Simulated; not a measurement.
# What passes: Al chain with one Cu atom in line

The transmission of an Al chain with one Cu atom in line, at zero bias (PBE). The grey steps count the channels that the perfect lead has open at each energy, the most that could pass. Both spins are treated alike.

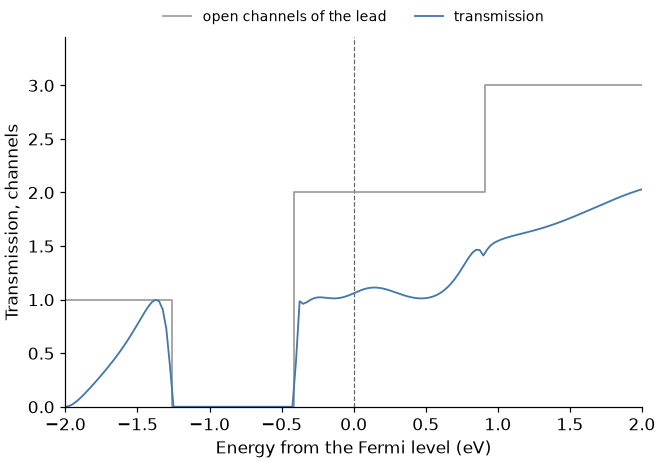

At the Fermi level the lead offers two channels for each spin, of which 1.06 get through. That makes a conductance of 1.06 G₀ (G₀ = 2e²/h). The leads are straight, evenly spaced chains, which a free chain of such atoms needn't be. Between the leads the chain isn't straight: an atom stands 1.0 Å off the axis.

Values given without a source come from calculations.

Cost of the run (SCF and transmission, PBE, Al14Cu, 15 atoms, k-mesh 1×1×2, cutoff 420 eV): 61 s of wall time on 4 threads of Arm Neoverse V1, shared host.
